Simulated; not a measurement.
# armchair graphene nanoribbon (N = 10, bare edges): bands by functional and under strain, part 2 of 4

Wanted: the relaxed geometry and the bands of the armchair graphene nanoribbon (N = 10, bare edges).

DFT PBE, plane waves, PAW; relaxation of a wire's period (the session's first sound run).

So far. Step 2 (Relaxation of atoms and period): The cell's length comes to 4.323 Å with no moment.

## (3) Bands of the perfect wire

This step: DFT PBE, plane waves, PAW; channels and complex bands of a perfect wire.

At the relaxed period the Bloch states of the perfect wire are found at each energy: those that move forward count the open channels, and those that decay describe how a disturbance dies away inside the wire itself. An energy step of 0.035 eV is under the 0.039 eV that the program asks for its thermal average at 300 K.

Input file input.yaml:

```yaml
crystal:
  lattice:
    - [18.068, 0.0, 0.0]
    - [0.0, 7.0, 0.0]
    - [0.0, 0.0, 4.3232509959]
  atoms:
    - { symbol: C, position: [0.199706107, 0.5, 0.023472403] }
    - { symbol: C, position: [0.329705735, 0.5, 0.000727372] }
    - { symbol: C, position: [0.46604497, 0.5, 0.00023511] }
    - { symbol: C, position: [0.602127296, 0.5, 0.001037735] }
    - { symbol: C, position: [0.738569263, 0.5, 0.004218773] }
    - { symbol: C, position: [0.199706107, 0.5, 0.30986093] }
    - { symbol: C, position: [0.329705735, 0.5, 0.332605961] }
    - { symbol: C, position: [0.46604497, 0.5, 0.333098223] }
    - { symbol: C, position: [0.602127296, 0.5, 0.332295598] }
    - { symbol: C, position: [0.738569263, 0.5, 0.32911456] }
    - { symbol: C, position: [0.261419921, 0.5, 0.504218766] }
    - { symbol: C, position: [0.397861895, 0.5, 0.501037735] }
    - { symbol: C, position: [0.533944222, 0.5, 0.500235103] }
    - { symbol: C, position: [0.670283454, 0.5, 0.500727372] }
    - { symbol: C, position: [0.800283079, 0.5, 0.523472407] }
    - { symbol: C, position: [0.261419921, 0.5, 0.829114567] }
    - { symbol: C, position: [0.397861895, 0.5, 0.832295598] }
    - { symbol: C, position: [0.533944222, 0.5, 0.83309823] }
    - { symbol: C, position: [0.670283454, 0.5, 0.832605961] }
    - { symbol: C, position: [0.800283079, 0.5, 0.809860926] }
kpoints:
  mp_grid: { grid: [1, 1, 19] }
  band_path: { path: ["Γ", Z], npoints: 50 }
scf:
  occupations: { method: fermi_dirac, width: 0.05 }
hamiltonian:
  xc: pbe
output:
  transmission:
    e_range: [-2, 2]
    de: 0.035
    kmesh: [1, 1]
    reduced_basis: true
    leads: [[0, 0]]
  dos: { e_range: [-5, 4] }
  write_potential: true
  write_density: true
  volumetric_format: npy
  elf: true
```

Started as:

```
$ dft run input.yaml --threads 8 --pin off --max-ram 16384MiB --backend cpu --events-out ev --progress --plain --runs-dir out
```

Numbers of over 12 decimals in the logs are rounded to 6 here.

The program printed:

```text
[...]
Crystal: 20 atoms, lattice volume = 546.787 Å³
Basis set: ecut = 420 eV, 10693 PW (Γ)
Bands: 60, of which v1, the nominal top of the filled ones, is band 40 counted from 1 (39 counted from 0)
Symmetry: 8 space group operations
[...]
k-points: 10 of 19
[...]
SCF iter   1: F=—  HF=-5010.400874 eV  |F-HF|=—  |Δ(HF+E_count)|=         —  Δρ=7.53e-3  dr2=2.66e-1  ethr=1.77e-3  ⟨swp⟩=13.6  Hψ=4059  notcnv=0  defer=62
[...]
SCF iter   8: F=-5010.341679 eV  HF=-5010.341679 eV  |F-HF|=6.25e-9  |Δ(HF+E_count)|=   7.16e-8  Δρ=3.68e-6  dr2=6.97e-8  ethr=1.25e-10  ⟨swp⟩=21.2  Hψ=3722  notcnv=0
SCF 1 converged in 8 iterations: F = -5010.341679 eV  dr2 = 6.97e-8
[...]
NSCF: frozen V_eff on 51 k-points
transmission: 6 of 6 steps passed
WARN: The output density's exchange-correlation potential varies sharply where the density is thin. Do not read a vacuum level from v_tot or v_xc, or from such a field of the output density. On a cell that repeats whose density bears no net charge and no dipole along the vacuum's axis use v_es (v_loc + v_h of the components); under efield.dipole_correction with no amplitude use v_es + v_field, which holds any externa [...]
Second SCF, for the conductance: iteration 1, dr2 8.153e-8 eV
Second SCF, for the conductance: iteration 2, dr2 1.591e-8 eV
Second SCF, for the conductance: iteration 3, dr2 3.970e-9 eV
transmission: 6 of 6 steps passed
SCF converged after 8 iterations
Free energy (F): -5010.341679 eV
[...]
Internal energy: -5010.341661 eV  (E = F + TS)
E sigma→0 (E₀):  -5010.341670 eV
Entropy (-TS):   -0.000018 eV (-0.001 meV/atom)
Fermi energy:    -1.034599 eV
[...]
--- Band table (eV; the first three rows and the last of 10) ---
  k-point 0: bands = [... 36 lower, -2.8673, -2.5523, -1.5880, -1.4901, -0.4288, -0.2321, 0.2280, 0.5969, ... 16 higher]
  k-point 1: bands = [... 36 lower, -2.8718, -2.6796, -1.7939, -1.5991, -0.2171, -0.1297, 0.3708, 0.6335, ... 16 higher]
  k-point 2: bands = [... 36 lower, -3.0002, -2.8897, -2.2054, -1.8589, 0.1077, 0.2091, 0.5304, 0.5821, ... 16 higher]
  k-point 9: bands = [... 36 lower, -3.5415, -3.5355, -3.5309, -3.4059, -0.5121, -0.5065, 1.3016, 1.4114, ... 16 higher]
--- Transmission ---
  basis      : 1115 plane waves across, 6 finite elements along
  points     : 1, standing for a mesh of 1 x 1
  filling    : by a second SCF (3 iterations) under fermi_dirac of width 0.025852 eV on a mesh of 1 x 1 x 49, whose Fermi level is -1.020980 eV
  energies   : 115 from -2.000000 to 1.990000 eV about the Fermi level, 0.035000 eV apart; the leads are filled to 0.000000 eV, and channels, transmission and decay are at -0.005000 eV
  crystal 0  : C20, at the sites [0, 0], period 4.3233 Å: whole cells are its period
    offset         : up to 0.0000 Å between an atom of the period and one for which it stands
    filled         : 0.8 meV over the level at which it is neutral
    channels       : 0.000000e0 a spin
    conductance    : 1.2430e6 S/m² at 300 K; may be off by some 0.0 % by where its bands' edges are placed, 0.9 % from the distance to neutral
    slowest decay  : 0.0825 /Å at (0.0000, 0.0000)
```

The job ended after 37 min (8 threads of Arm Neoverse V2, shared host; peak memory 11 GiB).

Numbers from this step:

| Quantity | Value |
| --- | --- |
| channels at the energy nearest the Fermi level, one spin | 0 |
| conductance of the lead as this run defines it | 2.03e-8 G₀ |
| slowest decay in the lead at the energy nearest the Fermi level | 0.0825 Å⁻¹ |
| band gap | 0.9731 eV |

The open channels of the lead, one spin by energy, zero at the Fermi level:

```tsv
energy (eV)	open channels of the lead, one spin
-2.0000	4
-1.7550	3
-1.5100	2
-1.2650	2
-0.9850	2
-0.7400	2
-0.4950	1
-0.2500	0
-0.0050	0
0.2400	0
0.4850	0
0.7650	3
1.0100	4
1.2550	5
1.5000	5
1.7450	4
```

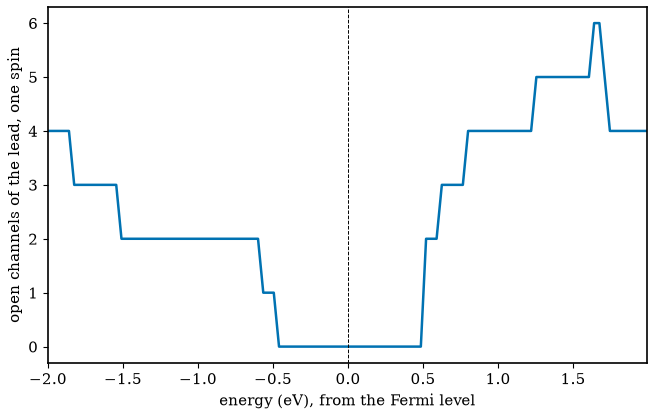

Open channels of the lead, one spin, plotted against energy.

The slowest values at each energy, most degenerate partners merged, listed up to 1.5 1/Å. The Im kz of the slowest decaying states by energy, zero at the Fermi level:

```tsv
energy (eV)	decay 1 (Å⁻¹)	decay 2 (Å⁻¹)	decay 3 (Å⁻¹)	decay 4 (Å⁻¹)
-2.000	0.0840	0.239	0.355	0.436
-1.510	0.0310	0.165	0.349	0.435
-0.985	0.136	0.200	0.409	0.445
-0.495	0.0404	0.164	0.212	0.386
-0.005	0.0825	0.121	0.167	0.209
0.485	0.0475	0.0582	0.108	0.150
1.010	0.0929	0.152	0.462	0.524
1.500	0.0713	0.380	0.537	0.555
```

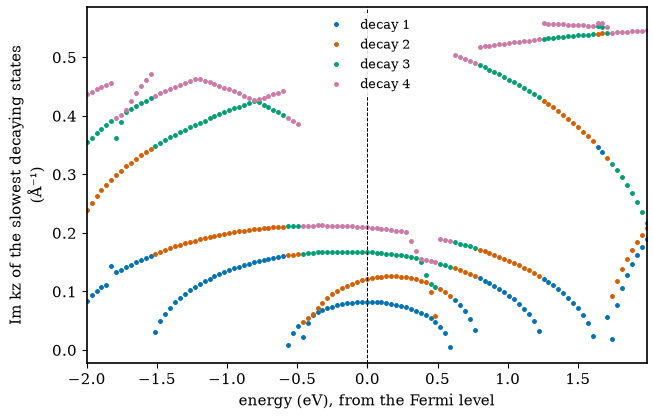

Im kz of the slowest decaying states, plotted against energy.

The electronic bands at the labelled points (eV, zero at the Fermi level):

```tsv
point	band 37	band 38	band 39	band 40	band 41	band 42	band 43	band 44
Γ	-1.83	-1.52	-0.55	-0.46	0.61	0.80	1.26	1.63
Z	-2.50	-2.50	-2.44	-2.44	0.52	0.52	2.39	2.39
```

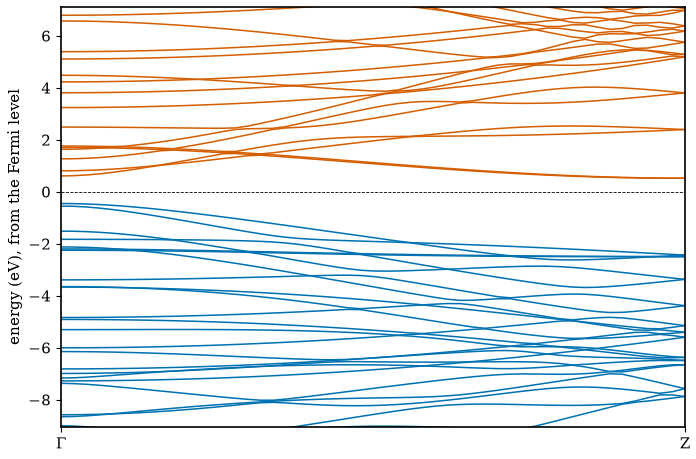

Electronic bands along the path; lines of filled and empty bands in two colours.

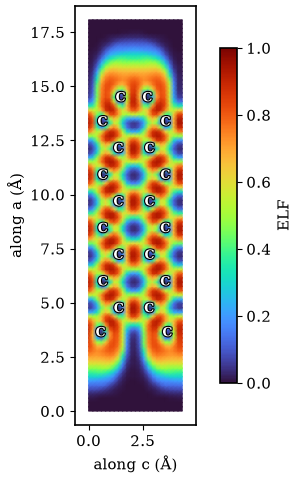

ELF in the ca plane at fractional y = 0.500, with atoms of C within 0.2 Å of it. It is the smooth field of the valence electrons, not physical close to the nuclei. The map starts off the cell's origin, so that atoms lie inside it.

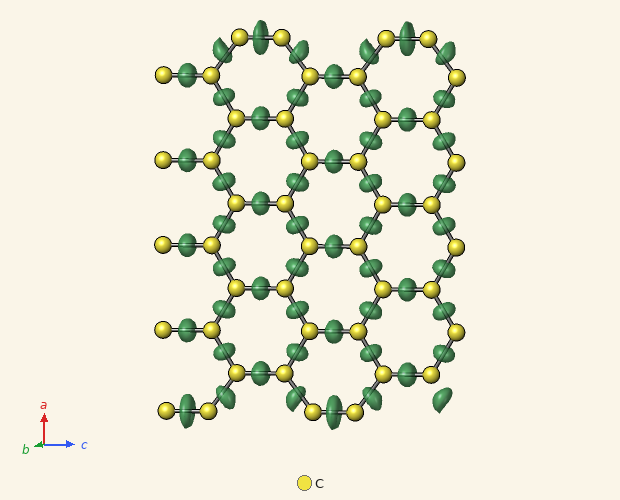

Surface of ELF = 0.85. 1×1×2 cells are drawn.

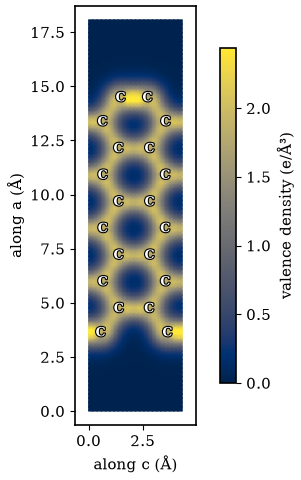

Valence density in the ca plane at fractional y = 0.500, with atoms of C within 0.2 Å of it. It is the smooth field of the valence electrons, not physical close to the nuclei. The map starts off the cell's origin, so that atoms lie inside it.

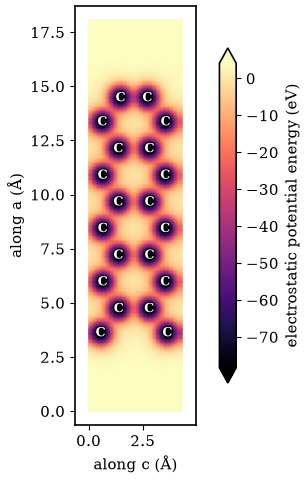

Electrostatic potential energy in the ca plane at fractional y = 0.500, with atoms of C within 0.2 Å of it. With pseudopotentials it is smooth inside the atoms' cores, unlike the true potential. The map starts off the cell's origin, so that atoms lie inside it.

By hand: a barrier of this wire, of length L, would pass T ∝ exp(−2κL) at this energy; with κ = 0.0825 Å⁻¹ one decade takes ln 10 / (2κ) = 14.0 Å.

At the computed energy nearest the Fermi level there are 0 channels a spin, and the thermal average gives 2.0e-8 G₀; the gap is 0.97 eV.

## (4) Another level of theory, level LDA, cutoff 420 eV

This step: DFT LDA, plane waves, PAW; bands of a perfect wire at the PBE geometry.

The atoms stay at the PBE geometry and the functional changes. At fixed atoms LDA and the gradient-corrected functionals usually give like bands; this run checks that. Against the first PBE run of this kind, the mesh along the wire has 14 points against 19.

input.yaml, as its differences from that of step 3:

```diff
@@ -27,3 +27,3 @@
 kpoints:
-  mp_grid: { grid: [1, 1, 19] }
+  mp_grid: { grid: [1, 1, 14] }
   band_path: { path: ["Γ", Z], npoints: 50 }
@@ -32,14 +32,2 @@
 hamiltonian:
-  xc: pbe
-output:
-  transmission:
-    e_range: [-2, 2]
-    de: 0.035
-    kmesh: [1, 1]
-    reduced_basis: true
-    leads: [[0, 0]]
-  dos: { e_range: [-5, 4] }
-  write_potential: true
-  write_density: true
-  volumetric_format: npy
-  elf: true
+  xc: lda
```

The program printed:

```text
[...]
Crystal: 20 atoms, lattice volume = 546.787 Å³
Basis set: ecut = 420 eV, 10693 PW (Γ)
Bands: 60, of which v1, the nominal top of the filled ones, is band 40 counted from 1 (39 counted from 0)
Symmetry: 8 space group operations
[...]
k-points: 8 of 14
[...]
SCF iter   1: F=—  HF=-4849.832446 eV  |F-HF|=—  |Δ(HF+E_count)|=         —  Δρ=8.03e-3  dr2=2.53e-1  ethr=1.77e-3  ⟨swp⟩=13.4  Hψ=3282  notcnv=0  defer=49
[...]
SCF iter   8: F=-4849.756258 eV  HF=-4849.756258 eV  |F-HF|=2.02e-8  |Δ(HF+E_count)|=   7.88e-8  Δρ=3.43e-6  dr2=5.14e-8  ethr=1.25e-10  ⟨swp⟩=22.8  Hψ=3005  notcnv=0
SCF 1 converged in 8 iterations: F = -4849.756258 eV  dr2 = 5.14e-8
[...]
SCF converged after 8 iterations
Free energy (F): -4849.756258 eV
[...]
Internal energy: -4849.756242 eV  (E = F + TS)
E sigma→0 (E₀):  -4849.756250 eV
Entropy (-TS):   -0.000016 eV (-0.001 meV/atom)
Fermi energy:    -1.274851 eV
[...]
--- Band table (eV; the first three rows and the last of 8) ---
  k-point 0: bands = [... 36 lower, -3.1230, -2.8020, -1.8416, -1.7435, -0.6905, -0.4918, -0.0500, 0.3023, ... 16 higher]
  k-point 1: bands = [... 36 lower, -3.1315, -3.0300, -2.1857, -1.9330, -0.3369, -0.3163, 0.2062, 0.3866, ... 16 higher]
  k-point 2: bands = [... 36 lower, -3.5482, -3.1742, -2.7775, -2.3396, 0.0456, 0.2036, 0.2507, 0.2764, ... 16 higher]
  k-point 7: bands = [... 36 lower, -3.7721, -3.7721, -3.7238, -3.7238, -0.7497, -0.7497, 1.0607, 1.0607, ... 16 higher]
```

Wall time 9.6 s (8 threads); peak memory 1.9 GiB.

Numbers from this step:

```yaml
band_gap: 0.9938 eV
```

Electronic bands along the path, in eV, zero at the Fermi level:

```tsv
point	band 37	band 38	band 39	band 40	band 41	band 42	band 43	band 44
Γ	-1.85	-1.53	-0.57	-0.47	0.58	0.78	1.22	1.58
Z	-2.50	-2.50	-2.45	-2.45	0.53	0.53	2.34	2.34
```

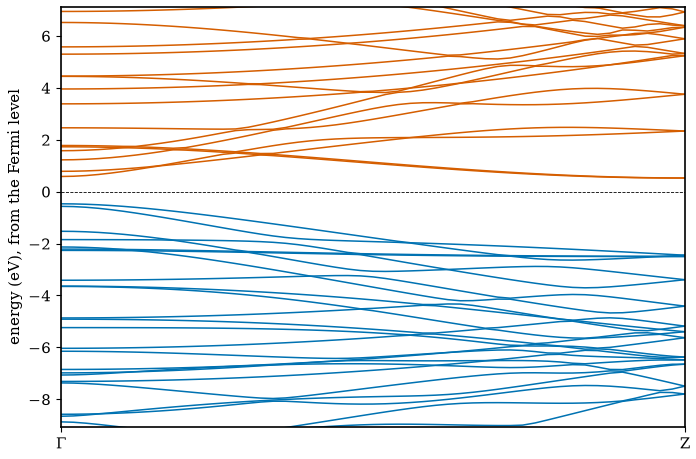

Electronic bands along the path; lines of filled and empty bands in two colours.

The gap is 0.994 eV, against 0.973 eV under PBE at the relaxed period.

## (5) Another level of theory, level PBEsol, cutoff 420 eV

This step: DFT PBEsol, plane waves, PAW; bands of a perfect wire at the PBE geometry.

The atoms stay at the PBE geometry and the functional changes. At fixed atoms LDA and the gradient-corrected functionals usually give like bands; this run checks that. Against the first PBE run of this kind, the mesh along the wire has 14 points against 19.

input.yaml, as its differences from that of step 4:

```diff
@@ -32,2 +32,2 @@
 hamiltonian:
-  xc: lda
+  xc: pbesol
```

The program printed:

```text
[...]
Crystal: 20 atoms, lattice volume = 546.787 Å³
Basis set: ecut = 420 eV, 10693 PW (Γ)
Bands: 60, of which v1, the nominal top of the filled ones, is band 40 counted from 1 (39 counted from 0)
Symmetry: 8 space group operations
[...]
k-points: 8 of 14
[...]
--- Band table (eV; the first three rows and the last of 8) ---
  k-point 0: bands = [... 36 lower, -2.9241, -2.6082, -1.6434, -1.5423, -0.4837, -0.2867, 0.1642, 0.5228, ... 16 higher]
  k-point 1: bands = [... 36 lower, -2.9328, -2.8357, -1.9876, -1.7331, -0.1295, -0.1094, 0.4206, 0.5830, ... 16 higher]
  k-point 2: bands = [... 36 lower, -3.3534, -2.9760, -2.5807, -2.1417, 0.2558, 0.4017, 0.4522, 0.4859, ... 16 higher]
  k-point 7: bands = [... 36 lower, -3.5738, -3.5738, -3.5301, -3.5301, -0.5442, -0.5442, 1.2865, 1.2865, ... 16 higher]
[key lines of the parts left out:]
SCF converged after 8 iterations
Free energy (F): -4924.762523 eV
Fermi energy:    -1.071733 eV
```

The job ended after 9.6 s (8 threads; peak memory 1.9 GiB; 73 s of CPU time).

The electronic bands at the labelled points (eV, zero at the Fermi level):

```tsv
point	band 37	band 38	band 39	band 40	band 41	band 42	band 43	band 44
Γ	-1.85	-1.54	-0.57	-0.47	0.59	0.79	1.24	1.59
Z	-2.50	-2.50	-2.46	-2.46	0.53	0.53	2.36	2.36
```

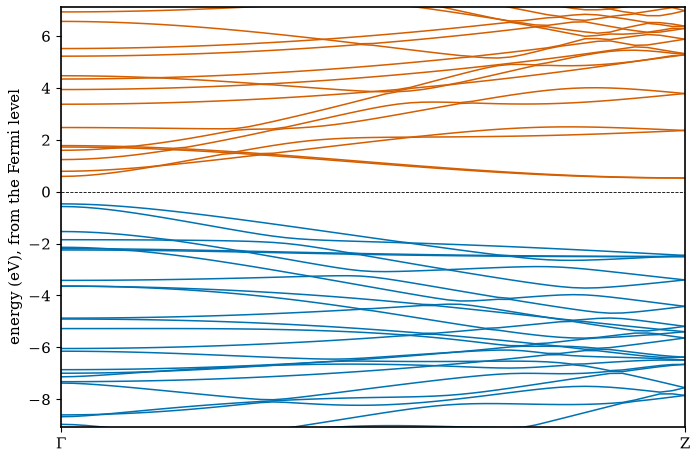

Electronic bands along the path; lines of filled and empty bands in two colours.

The gap is 0.998 eV, against 0.973 eV under PBE at the relaxed period.

## (6) Levels at the same atoms, level r2SCAN, cutoff 500 eV

This step: DFT r2SCAN, plane waves, PAW; bands of a perfect wire at the PBE geometry.

The atoms stay at the PBE geometry and the functional changes. r2SCAN also reads the kinetic-energy density; it often gives larger moments and wider gaps than PBE, at a higher cost. Against the first PBE run of this kind, the cutoff is 500 eV against 420 and the mesh along the wire has 14 points against 19.

input.yaml, as its differences from that of step 5:

```diff
@@ -32,2 +32,2 @@
 hamiltonian:
-  xc: pbesol
+  xc: r2scan
```

The program printed:

```text
[...]
Crystal: 20 atoms, lattice volume = 546.787 Å³
Basis set: ecut = 500 eV, 13843 PW (Γ), exchange–correlation on 540×216×128 points (64 copies of the dense FFT grid, shifted against one another)
Bands: 60, of which v1, the nominal top of the filled ones, is band 40 counted from 1 (39 counted from 0)
Symmetry: 8 space group operations
[...]
k-points: 8 of 14
[...]
--- Band table (eV; the first three rows and the last of 8) ---
  k-point 0: bands = [... 36 lower, -3.0404, -2.7094, -1.6818, -1.5756, -0.4412, -0.2320, 0.2622, 0.6575, ... 16 higher]
  k-point 1: bands = [... 36 lower, -3.0503, -2.9472, -2.0448, -1.7781, -0.0660, -0.0422, 0.5325, 0.6567, ... 16 higher]
  k-point 2: bands = [... 36 lower, -3.4909, -3.0968, -2.6725, -2.2118, 0.3497, 0.4692, 0.5251, 0.5887, ... 16 higher]
  k-point 7: bands = [... 36 lower, -3.7932, -3.7932, -3.6880, -3.6880, -0.5177, -0.5177, 1.4708, 1.4708, ... 16 higher]
[key lines of the parts left out:]
SCF converged after 9 iterations
Free energy (F): -5024.028246 eV
Fermi energy:    -1.074441 eV
```

Run time: 17 s. Hardware: 8 threads; peak memory 3 GiB.

The gap is 1.06 eV, against 0.973 eV under PBE at the relaxed period.

## (7) Another level of theory, level HSE06, cutoff 420 eV

This step: DFT HSE06, plane waves, PAW; levels of a perfect wire at the PBE geometry.

The atoms stay at the PBE geometry and the functional changes. HSE06 mixes in a quarter of short-range exact exchange, which removes part of the self-interaction that closes gaps; it is dear, so the mesh is thinner and no path is run. Against the first PBE run of this kind, the mesh along the wire has 7 points against 19.

input.yaml, as its differences from that of step 6:

```diff
@@ -27,4 +27,3 @@
 kpoints:
-  mp_grid: { grid: [1, 1, 14] }
-  band_path: { path: ["Γ", Z], npoints: 50 }
+  mp_grid: { grid: [1, 1, 7] }
 scf:
@@ -32,2 +31,2 @@
 hamiltonian:
-  xc: r2scan
+  xc: hse06
```

The program printed:

```text
exact exchange: scf.exx.singularity resolves to wigner_seitz, which cuts the screened interaction at the faces of the exchange supercell's Wigner-Seitz cell, so that each pair interacts once, at the shortest of its separations (the periodic images that this leaves out come, for a point-like exchange hole, to about 0.041 eV on a filled level). The cut falls within the interaction's reach, and what an exchange supercel [...]
[...]
Crystal: 20 atoms, lattice volume = 546.787 Å³
[...]
Fermi energy:    -1.036732 eV
[...]
--- Band table (eV) ---
  k-point 0: bands = [... 36 lower, -3.3799, -2.9708, -1.8124, -1.7278, -0.3535]
  k-point 1: bands = [... 36 lower, -3.8213, -3.4564, -2.9029, -2.4279, 0.5263]
  k-point 2: bands = [... 36 lower, -4.3266, -4.2960, -3.5541, -3.5524, 0.4051]
  k-point 3: bands = [... 36 lower, -4.3721, -4.3598, -4.2770, -3.9004, -0.0253]
  guard bands above this table: 19 of the run's 60 bands. The solve was not asked for them (output.publish_guard_bands: true or output.eigenvalues: true publishes all)
[key lines of the parts left out:]
Free energy (F): -5009.608476 eV
```

Run time: 19 s. Hardware: 8 threads; peak memory 5.1 GiB; 2.2 min of CPU time.

The gap is 1.37 eV, against 0.973 eV under PBE at the relaxed period.

## (8) Comparing the runs

Times are for 8 threads of Arm Neoverse V2, shared host. The series side by side:

```tsv
no.	level	band gap (eV)	time	memory (GiB)
1	LDA	0.9938	9.6 s	1.9
2	PBEsol	0.9981	9.6 s	1.9
3	r2SCAN	1.058	17 s	3.0
4	HSE06	1.374	19 s	5.1
```

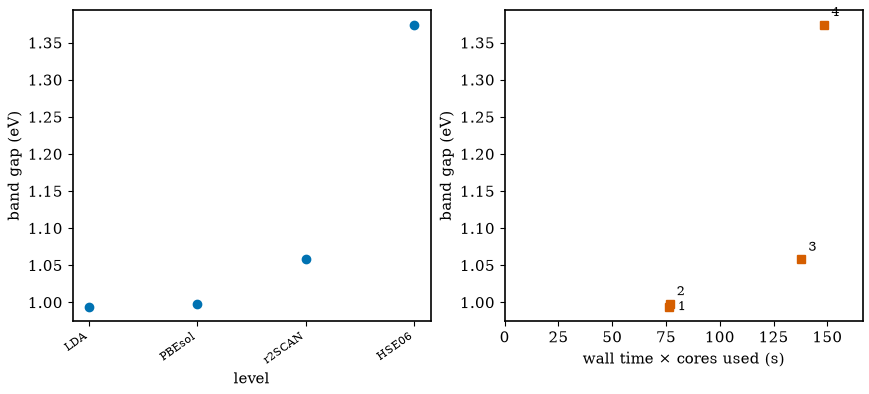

The series as plots; the last panel sets the first result against cost, with the runs numbered as in the table.

(Continued in part 3 of 4.)

[Logs are printed without paths, hosts, clocks, repeated set-up lines and the standing remarks that a program may print on its own settings, such as how far it seeks lower states.]

[Hosts, paths, dates, database ids (printed as entryN), source tags and the programs' standing remarks are cut or masked in the printed files.]
